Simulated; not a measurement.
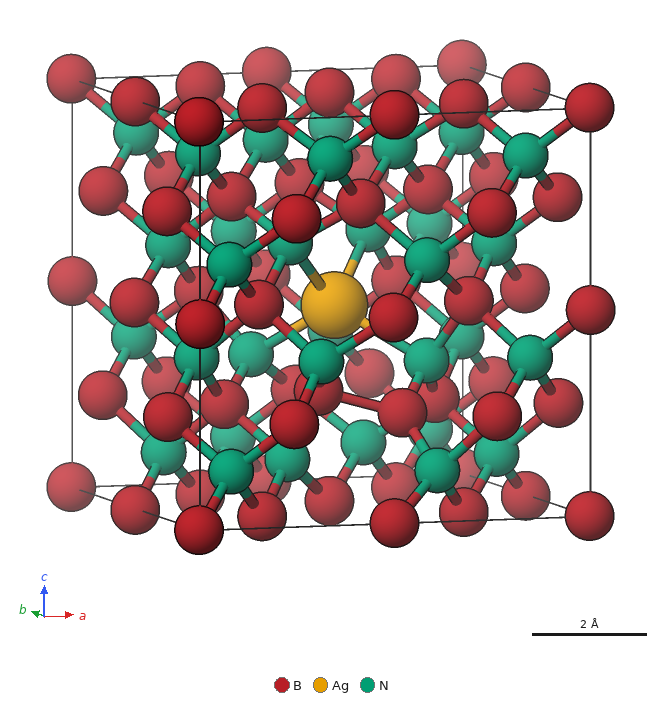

The structure (ball-and-stick view of the cell of the calculation, seen slightly off an axis). An atom can appear more than once, as a periodic image.

Single-point calculation, with input and output: AgB32N32 (part 1 of 2)

The run: single-point calculation of AgB32N32 (defect cell, 65 atoms in the cell). Method and program: DFT, HSE06, PAW, plane waves (unnamed code).

The program's output
```
Pseudopotentials: kind: paw
Functional definition: HSE06
  parameter a = 0.25
  parameter omega = 0.11/bohr
  exchange = pbe_x - a*pbe_x_sr(omega) + a*exact_x_sr(omega)
  correlation = pbe_c
Crystal: 65 atoms, lattice volume = 375.054 Å³
Basis set: ecut = 420 eV, 7249 PW (Γ), exchange–correlation on 100×100×100 points (8 copies of the dense FFT grid, shifted against one another)
Bands: 203, of which v1, the nominal top of the filled ones, is band 138 counted from 1 (137 counted from 0)
Symmetry: 1 space group operations
k-points: 1
Non-local potential: B, projectors of the file, l = 0: 2, l = 1: 2, l = 2: 1
Non-local potential: Ag, projectors of the file, l = 0: 3, l = 1: 2, l = 2: 2, l = 3: 1
Non-local potential: N, projectors of the file, l = 0: 2, l = 1: 2, l = 2: 1
PAW form: soft (Blöchl's): semilocal exchange-correlation on the pseudo side does not see the compensation charge
PAW frozen core: B, regenerated for the run's functional, and the local potential with it (the file was generated under x = pbe(κ = 0.804, μ = 0.2195149727645171), c = pbe(β = 0.06672455060314922))
PAW frozen core: Ag, regenerated for the run's functional, and the local potential with it (the file was generated under x = pbe(κ = 0.804, μ = 0.2195149727645171), c = pbe(β = 0.06672455060314922))
PAW frozen core: N, regenerated for the run's functional, and the local potential with it (the file was generated under x = pbe(κ = 0.804, μ = 0.2195149727645171), c = pbe(β = 0.06672455060314922))
PAW one-centre angular grid: B, 110 points (default); XC on 64 Gauss nodes
PAW one-centre angular grid: Ag, 590 points (default); XC on 96 Gauss nodes
PAW one-centre angular grid: N, 110 points (default); XC on 64 Gauss nodes
Initial density: superposition of atomic densities (chi_scale 0.1, normalization cell, long waves kept (reshape's long-wave potential 0.40 eV rms))
Starting moments: Σ|m| = 0.996 μB on 12 of 65 sites
Initial wavefunctions: pseudopotential atomic-orbital guess
Functional: x = pbe(κ = 0.804, μ = 0.2195149727645171), c = pbe(β = 0.06672455060314922), warm-up for x = pbe(κ = 0.804, μ = 0.2195149727645171) + 0.25 (exact − pbe) at short range (hse, ω = 0.20786987370883472 Å⁻¹), c = pbe(β = 0.06672455060314922); HSE06 as pw.x's `hse` composes it (authors' and Libxc's form: `xc: wpbeh`)
iter 1 solved again at ethr=2.80e-2 eV; its pass at ethr=1.00e-1 eV (dr2=7.71e1 eV) is discarded
SCF iter   1: F=—  HF=-24948.197618 eV  |F-HF|=—  |Δ(HF+E_count)|=         —  Δρ=7.77e-2 (↑7.77e-2 ↓7.66e-2)  dr2=7.72e1  dr2_m=1.29e-1  M=0.985 μB ∫|m|=1.015 μB  β_m=0.30  ethr=2.80e-2  ⟨swp⟩=2.0  Hψ=2272  notcnv=0
preconditioner: auto → none  [insulator: Δε(μ)=0.098 eV  Ē_g=18.102 eV  σ=0.010 eV  W_gap=0.99  n_scr=92 (ndim 8)  ℏωp=31.3 eV  f_vac=0.000  D(μ)=1.45/eV (n_scr^D=0)]
SCF iter   2: F=—  HF=-24926.647642 eV  |F-HF|=—  |Δ(HF+E_count)|=    2.15e1  Δρ=4.03e-2 (↑4.03e-2 ↓3.99e-2)  dr2=1.67e1  dr2_m=5.29e-2  M=0.999 μB ∫|m|=1.024 μB  β_m=0.30  ethr=2.80e-2  ⟨swp⟩=5.0  Hψ=922  notcnv=0
SCF iter   3: F=—  HF=-24922.978548 eV  |F-HF|=—  |Δ(HF+E_count)|=    3.67e0  Δρ=2.11e-2 (↑2.03e-2 ↓2.11e-2)  dr2=3.94e0  dr2_m=6.93e-2  M=1.000 μB ∫|m|=1.036 μB  β_m=0.30  ethr=6.06e-3  ⟨swp⟩=5.0  Hψ=937  notcnv=0
SCF iter   4: F=—  HF=-24922.442941 eV  |F-HF|=—  |Δ(HF+E_count)|=   5.36e-1  Δρ=1.21e-2 (↑1.21e-2 ↓1.21e-2)  dr2=1.19e0  dr2_m=2.52e-2  M=1.000 μB ∫|m|=1.040 μB  β_m=0.30  ethr=1.43e-3  ⟨swp⟩=5.0  Hψ=994  notcnv=0
iter 5 solved again at ethr=1.84e-5 eV; its pass at ethr=4.31e-4 eV (dr2=5.07e-2 eV) is discarded
SCF iter   5: F=—  HF=-24922.318887 eV  |F-HF|=—  |Δ(HF+E_count)|=   1.24e-1  Δρ=3.55e-3 (↑3.46e-3 ↓3.55e-3)  dr2=5.22e-2  dr2_m=1.85e-2  M=1.000 μB ∫|m|=1.045 μB  β_m=0.30  ethr=1.84e-5  ⟨swp⟩=8.5  Hψ=1921  notcnv=0  defer=2
SCF iter   6: F=—  HF=-24922.332637 eV  |F-HF|=—  |Δ(HF+E_count)|=   1.37e-2  Δρ=2.39e-3 (↑2.15e-3 ↓2.39e-3)  dr2=1.41e-2  dr2_m=1.02e-2  M=1.000 μB ∫|m|=1.049 μB  β_m=0.30  ethr=1.84e-5  ⟨swp⟩=8.0  Hψ=1010  notcnv=0  defer=2
SCF iter   7: F=—  HF=-24922.339016 eV  |F-HF|=—  |Δ(HF+E_count)|=   6.38e-3  Δρ=1.59e-3 (↑1.44e-3 ↓1.59e-3)  dr2=3.31e-3  dr2_m=5.99e-3  M=1.000 μB ∫|m|=1.053 μB  β_m=0.30  ethr=5.13e-6  ⟨swp⟩=6.5  Hψ=934  notcnv=0  defer=1
Mixer restart at iter 7: flushing history
spin-set hold released at iteration 7 (site moments contracting): the magnetisation degrees of freedom join the quasi-Newton model from the next iteration; the mixer history was flushed
SCF iter   8: F=—  HF=-24922.342476 eV  |F-HF|=—  |Δ(HF+E_count)|=   3.46e-3  Δρ=1.18e-3 (↑1.06e-3 ↓1.18e-3)  dr2=1.46e-3  dr2_m=3.42e-3  M=1.000 μB ∫|m|=1.056 μB  β_m=0.65  ethr=1.20e-6  ⟨swp⟩=4.0  Hψ=742  notcnv=0
SCF iter   9: F=—  HF=-24922.348406 eV  |F-HF|=—  |Δ(HF+E_count)|=   5.93e-3  Δρ=5.49e-4 (↑3.24e-4 ↓5.49e-4)  dr2=5.49e-3  dr2_m=1.85e-4  M=1.000 μB ∫|m|=1.066 μB  β_m=0.46  ethr=5.32e-7  ⟨swp⟩=6.5  Hψ=1380  notcnv=0
SCF iter  10: F=—  HF=-24922.347437 eV  |F-HF|=—  |Δ(HF+E_count)|=   9.68e-4  Δρ=1.10e-4 (↑1.09e-4 ↓1.10e-4)  dr2=6.62e-5  dr2_m=2.35e-5  M=1.000 μB ∫|m|=1.067 μB  β_m=0.55  ethr=5.32e-7  ⟨swp⟩=6.0  Hψ=1203  notcnv=0
SCF iter  11: F=—  HF=-24922.347467 eV  |F-HF|=—  |Δ(HF+E_count)|=   3.00e-5  Δρ=8.32e-5 (↑4.36e-5 ↓8.32e-5)  dr2=7.78e-5  dr2_m=7.45e-6  M=1.000 μB ∫|m|=1.068 μB  β_m=0.48  ethr=2.41e-8  ⟨swp⟩=3.5  Hψ=886  notcnv=0
SCF iter  12: F=-24922.347458 eV  HF=-24922.347460 eV  |F-HF|=2.07e-6  |Δ(HF+E_count)|=   7.00e-6  Δρ=2.59e-5 (↑2.59e-5 ↓2.15e-5)  dr2=4.08e-6  dr2_m=1.13e-6  M=1.000 μB ∫|m|=1.068 μB  ethr=2.41e-8  ⟨swp⟩=3.0  Hψ=762  notcnv=0
SCF 1 stopped early in 12 iterations: F = -24922.347458 eV  dr2 = 4.08e-6
  greatest PAW one-centre occupation: 1.000 electrons in one spin orbital (limit 2), on the Ag atom at site 32 (counted from 0), in its partial waves of l = 0
Initial density: handed on by an earlier stage of this run
Starting moments: Σ|m| = 0.996 μB on 12 of 65 sites; this step starts from the density that it was given
Initial wavefunctions: those handed on with the density
Functional: x = pbe(κ = 0.804, μ = 0.2195149727645171) + 0.25 (exact − pbe) at short range (hse, ω = 0.20786987370883472 Å⁻¹), c = pbe(β = 0.06672455060314922); HSE06 as pw.x's `hse` composes it (authors' and Libxc's form: `xc: wpbeh`)
Exchange kernel: α = 0.2500, screened, ω = 0.2079 Å⁻¹, Wigner–Seitz truncation, v(0) = 710.6192 eV·Å³, q-mesh 1×1×1, nearest image of the exchange supercell L = 7.21 Å, pair-density grid 36×36×36, without the augmentation charges, whose exchange is taken in its separable form (sized by the pseudopotential files, 50×50×50 at the most)
Frozen-core exchange: fock
SCF iter   1: F=—  HF=-24931.403336 eV  |F-HF|=—  |Δ(HF+E_count)|=         —  Δρ=5.07e-3 (↑4.70e-3 ↓5.07e-3)  dr2=2.52e-1  dr2_m=2.58e-3  M=1.000 μB ∫|m|=1.103 μB  β_m=0.30  ethr=1.48e-8  ⟨swp⟩=12.0  Hψ=2899  notcnv=0
preconditioner: auto → none  [insulator: Δε(μ)=1.885 eV  Ē_g=19.997 eV  σ=0.010 eV  W_gap=1.00  n_scr=92 (ndim 8)  ℏωp=31.3 eV  f_vac=0.000  D(μ)=0.00/eV (n_scr^D=0)]
SCF iter   2: F=—  HF=-24931.423944 eV  |F-HF|=—  |Δ(HF+E_count)|=   2.06e-2  Δρ=3.52e-3 (↑3.38e-3 ↓3.52e-3)  dr2=7.98e-2  dr2_m=1.86e-3  M=1.000 μB ∫|m|=1.107 μB  β_m=0.41  ethr=1.48e-8  ⟨swp⟩=6.0  Hψ=1984  notcnv=0
SCF iter   3: F=—  HF=-24931.394591 eV  |F-HF|=—  |Δ(HF+E_count)|=   2.94e-2  Δρ=1.47e-3 (↑1.47e-3 ↓1.45e-3)  dr2=1.09e-2  dr2_m=4.49e-4  M=1.000 μB ∫|m|=1.112 μB  β_m=0.50  ethr=1.48e-8  ⟨swp⟩=6.0  Hψ=1876  notcnv=0
SCF iter   4: F=—  HF=-24931.391531 eV  |F-HF|=—  |Δ(HF+E_count)|=   3.06e-3  Δρ=5.60e-4 (↑4.74e-4 ↓5.60e-4)  dr2=3.19e-3  dr2_m=1.02e-4  M=1.000 μB ∫|m|=1.114 μB  β_m=0.50  ethr=1.48e-8  ⟨swp⟩=5.0  Hψ=1674  notcnv=0
SCF iter   5: F=—  HF=-24931.390680 eV  |F-HF|=—  |Δ(HF+E_count)|=   8.51e-4  Δρ=1.36e-4 (↑1.36e-4 ↓1.16e-4)  dr2=1.62e-4  dr2_m=1.80e-5  M=1.000 μB ∫|m|=1.116 μB  β_m=0.54  ethr=1.48e-8  ⟨swp⟩=5.0  Hψ=1328  notcnv=0
SCF iter   6: F=-24931.390631 eV  HF=-24931.390640 eV  |F-HF|=8.89e-6  |Δ(HF+E_count)|=   3.95e-5  Δρ=5.75e-5 (↑5.75e-5 ↓4.92e-5)  dr2=1.81e-5  dr2_m=5.25e-6  M=1.000 μB ∫|m|=1.116 μB  ethr=1.48e-8  ⟨swp⟩=5.0  Hψ=964  notcnv=0
SCF 2 stopped early in 6 iterations: F = -24931.390631 eV  dr2 = 1.81e-5
  Residual-converged pass: ⟨swp⟩=3.0  Hψ=943  notcnv=0  max |occ|·‖R‖ = 4.1e-6 eV (tolerance 6.7e-6 eV)  dr2=1.83e-5  dr2_m=5.26e-6  dr2_onsite=1.11e-6  max |Δocc| = 0.0e0
  greatest PAW one-centre occupation: 1.001 electrons in one spin orbital (limit 2), on the Ag atom at site 32 (counted from 0), in its partial waves of l = 0
hybrid outer 1: dexx = +8.737e-2 eV, tail = 1.09e-4 eV
SCF iter   1: F=—  HF=-24931.389244 eV  |F-HF|=—  |Δ(HF+E_count)|=         —  Δρ=2.65e-5 (↑1.93e-5 ↓2.65e-5)  dr2=6.27e-6  dr2_m=1.04e-6  M=1.000 μB ∫|m|=1.116 μB  β_m=0.30  ethr=1.97e-7  ⟨swp⟩=7.0  Hψ=977  notcnv=0
preconditioner: auto → none  [insulator: Δε(μ)=1.772 eV  Ē_g=19.986 eV  σ=0.010 eV  W_gap=1.00  n_scr=92 (ndim 8)  ℏωp=31.3 eV  f_vac=0.000  D(μ)=0.00/eV (n_scr^D=0)]
SCF iter   2: F=—  HF=-24931.389245 eV  |F-HF|=—  |Δ(HF+E_count)|=   9.45e-7  Δρ=1.84e-5 (↑1.57e-5 ↓1.84e-5)  dr2=8.13e-7  dr2_m=7.00e-7  M=1.000 μB ∫|m|=1.117 μB  β_m=0.38  ethr=2.16e-9  ⟨swp⟩=6.0  Hψ=907  notcnv=0
SCF iter   3: F=—  HF=-24931.389245 eV  |F-HF|=—  |Δ(HF+E_count)|=   4.56e-7  Δρ=1.17e-5 (↑1.17e-5 ↓8.90e-6)  dr2=2.90e-7  dr2_m=2.79e-7  M=1.000 μB ∫|m|=1.117 μB  β_m=0.57  ethr=2.88e-10  ⟨swp⟩=6.0  Hψ=963  notcnv=0
SCF iter   4: F=—  HF=-24931.389245 eV  |F-HF|=—  |Δ(HF+E_count)|=   2.06e-7  Δρ=7.90e-6 (↑4.25e-6 ↓7.90e-6)  dr2=3.88e-7  dr2_m=8.22e-8  M=1.000 μB ∫|m|=1.117 μB  β_m=0.54  ethr=1.03e-10  ⟨swp⟩=7.0  Hψ=1074  notcnv=0
SCF iter   5: F=—  HF=-24931.389245 eV  |F-HF|=—  |Δ(HF+E_count)|=   3.68e-8  Δρ=2.47e-6 (↑1.62e-6 ↓2.47e-6)  dr2=4.45e-8  dr2_m=9.91e-9  M=1.000 μB ∫|m|=1.117 μB  β_m=0.54  ethr=1.03e-10  ⟨swp⟩=6.5  Hψ=786  notcnv=0
SCF iter   6: F=—  HF=-24931.389245 eV  |F-HF|=—  |Δ(HF+E_count)|=   3.99e-9  Δρ=6.71e-7 (↑6.24e-7 ↓6.71e-7)  dr2=1.14e-9  dr2_m=1.04e-9  M=1.000 μB ∫|m|=1.117 μB  β_m=0.59  ethr=1.60e-11  ⟨swp⟩=7.0  Hψ=990  notcnv=0  defer=1
SCF iter   7: F=—  HF=-24931.389245 eV  |F-HF|=—  |Δ(HF+E_count)|=  9.17e-10  Δρ=3.65e-7 (↑3.65e-7 ↓2.21e-7)  dr2=8.73e-10  dr2_m=1.61e-10  M=1.000 μB ∫|m|=1.117 μB  β_m=0.59  ethr=6.42e-12 (applied; sched 1.00e-12)  ⟨swp⟩=2.5  Hψ=683  notcnv=0
SCF iter   8: F=-24931.389245 eV  HF=-24931.389245 eV  |F-HF|=1.71e-10  |Δ(HF+E_count)|=  3.64e-11  Δρ=1.73e-7 (↑9.81e-8 ↓1.73e-7)  dr2=2.19e-10  dr2_m=3.86e-11  M=1.000 μB ∫|m|=1.117 μB  ethr=6.45e-12 (applied; sched 1.00e-12)  ⟨swp⟩=5.0  Hψ=689  notcnv=0
SCF 3 converged in 8 iterations: F = -24931.389245 eV  dr2 = 2.19e-10
  Residual-converged pass: ⟨swp⟩=3.0  Hψ=711  notcnv=0  max |occ|·‖R‖ = 2.4e-7 eV (tolerance 2.7e-7 eV)  dr2=2.37e-10  dr2_m=4.02e-11  dr2_onsite=1.61e-11  max |Δocc| = 0.0e0
```

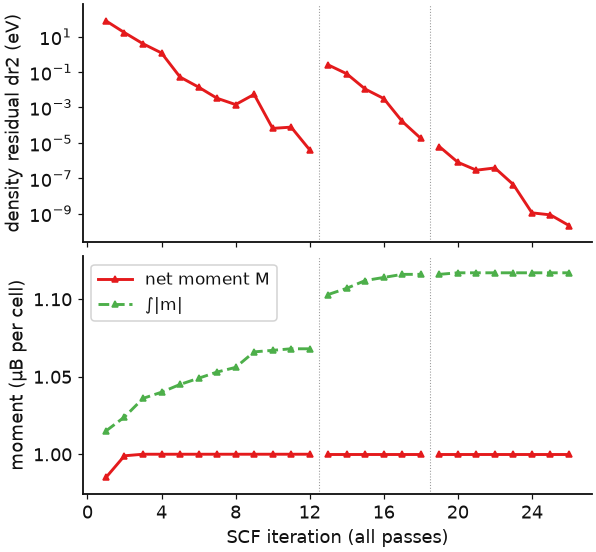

Convergence of the self-consistent field: density residual dr2 and magnetic moment against the SCF iteration. The run starts with a semilocal functional; after that each stretch between dotted lines is one SCF of the hybrid functional between two exact rebuilds of the exchange operator by the outer loop. Early passes are stopped at a loose threshold. The passes take 12, 6 and 8 iterations. The net moment stays at 1.0 μB per cell.

```
hybrid outer 2: dexx = +2.450e-6 eV, tail = 1.29e-8 eV, Δε = 1.53e-3 eV (about 2.00e-5 eV left of the loop's levels), ΔF = 1.21e-2 eV/Å (tail 7.88e-4)
NSCF: frozen V_eff on 1 k-points
this state was not tested for a lower state beside it, because the functional holds exact exchange (a hybrid, or Hartree-Fock), whose exchange loop this test does not read (fock_operator); the stability check (scf.self_checks: high) cannot read this state: a pseudopotential is PAW: the check reads norm-conserving sets alone
hybrid SCF converged: 2 outer / 14 inner (+12 warm-up), last move |dexx| = 2.45e-6 eV, tail = 1.29e-8 eV
Magnetization: 1.0000 μB (138.0000 up, 137.0000 down)
Absolute magnetization: 1.1271 μB (∫|ρ↑−ρ↓|, with the PAW one-centre terms)
Spin contamination: 0.0056 ħ² per cell (⟨S²⟩ above its minimum at these occupations)
Per-site moments (μB) at R_I (Å): [(0.00017112986507690283, 0.6401093569984885), (0.0007896658904363584, 0.6207546360661728), (0.0007975341517036561, 0.6205917607590347), (0.0005120444259814991, 0.6347073212522435), (0.0013068959158334264, 0.6254811877698028), (0.0018296733191014384, 0.637706602700093), (0.0017796756259576415, 0.6378598238721825), (-0.0006695685909916293, 0.6339131632805423), (0.0
Free energy (F): -24931.389245 eV
Harris-Foulkes:  -24931.389245 eV  (|F-HF|=1.71e-10)
Internal energy: -24931.389245 eV  (E = F + TS)
E sigma→0 (E₀):  -24931.389245 eV
Fermi energy:    13.852734 eV
--- Per-component energies (eV) ---
  E_band       = 301.035234
  E_kinetic    = 6569.094730
  E_local      = -8732.428225  (includes V_loc(G=0)·N_el)
  E_nonlocal   = 1875.741682
  E_hartree    = 3087.029072
  E_xc         = -2588.688480
  E_vxc        = -3193.401269  (∫ρ·V_xc dr)
  E_exx        = -712.209844  (= α·E_x^exact, valence–valence)
  E_paw        = -10422.107445  (= ΣΔE_a)
  E_vpaw       = -967.613398  (= ΣTr[D̂ρ^β])
  E_aug_tail   = 0.003568  (compensation charges beyond the density's cutoff)
  E_ewald      = -14006.134956
  E_core_change = -1.689347  (= ΣΔE_core)
  E_smearing   = -0.000000  (= −TS)
  E_closure    = 0.000001  (closes the sum)
  Σ components = -24931.389245   (vs F -24931.389245, Δ=0.00e0)
--- Forces (eV/Å), atoms counted from 1 ---
  atom   1  B      0.02376348     0.00031599     0.00382729
  atom   2  B     -0.00800140     0.00546277    -0.04736731
  atom   3  B     -0.00401477    -0.04550964     0.00768406
  atom   4  B      0.04654527     0.02336213     0.02165087
  atom   5  B     -0.06150307    -0.03750932    -0.04164618
  atom   6  B      0.01071286    -0.05538279     0.08877931
  atom   7  B      0.00727674     0.09018341    -0.05155899
  atom   8  B     -0.05069873     0.02955453    -0.02323702
  atom   9  B     -0.06031044    -0.01590291     0.25958722
  atom  10  B     -0.01357011     0.00307584    -0.00996758
  atom  11  B     -0.01403874    -0.01160247    -0.14571843
  atom  12  B      0.07490618    -0.01035143    -0.05051622
  atom  13  B      0.09525727     0.01553836    -0.13729094
  atom  14  B      0.02689313     0.00039286    -0.01228774
  atom  15  B      0.03991758     0.01252363     0.13925265
  atom  16  B     -0.05417563    -0.02920376     0.01197834
  atom  17  B     -0.01253202    -0.00854355     0.01844033
  atom  18  B     -0.05266701     0.27020101    -0.02973907
  atom  19  B     -0.00255870    -0.13586963    -0.01136360
  atom  20  B      0.08450734    -0.05713229    -0.02562989
  atom  21  B      0.03070214    -0.01896238     0.01561147
  atom  22  B      0.08530545    -0.13716854     0.01192649
  atom  23  B      0.01980975     0.13799737     0.02172497
  atom  24  B      0.02140935    -0.00689197    -0.02152740
  atom  25  B      0.01651050     0.01834598     0.02607599
  atom  26  B      0.01473384     0.01883154     0.01095772
  atom  27  B     -0.00384102    -0.00616397     0.00595818
  atom  28  B      0.49973143     0.03656430     0.01644986
  atom  29  B     -0.14500605     0.01191346     0.02460064
  atom  30  B     -0.14352987     0.01062963    -0.00369629
  atom  31  B      0.09607364    -0.02635371    -0.01890071
  atom  32  B     -0.11777213     0.00657261    -0.02169753
  atom  33  Ag    -0.10035146    -0.20525921    -0.21148164
  atom  34  N      0.00539504     0.00454821     0.00382277
  atom  35  N      0.03881457     0.04321402    -0.09083416
  atom  36  N      0.04868189    -0.09356652     0.05247467
  atom  37  N     -0.03224808    -0.00625791    -0.00664749
  atom  38  N     -0.12885363     0.27852396     0.29204812
  atom  39  N      0.00438064     0.01107140    -0.03034224
  atom  40  N      0.00200172    -0.02353532     0.01187783
  atom  41  N      0.04790941     0.05055688     0.04909912
  atom  42  N      0.06371159    -0.15118066     0.26150495
  atom  43  N     -0.09663788    -0.05071682     0.04105497
  atom  44  N      0.03706490     0.00593663    -0.00481506
  atom  45  N      0.00032497     0.03648717    -0.00851015
```

Run time: the HSE06 single point behind this (65 atoms in its input) took 37 s of wall time on one NVIDIA H100 GPU, with 4 threads of AMD EPYC 7R13. The command was `dft run in.yaml --threads 4 --pin off --max-ram 42750MiB --runs-dir r --events-out ev --progress --plain --backend cuda --devices 0, --max-vram 37GiB`. The host was shared, so the time is rough. The unnamed code was a development build.
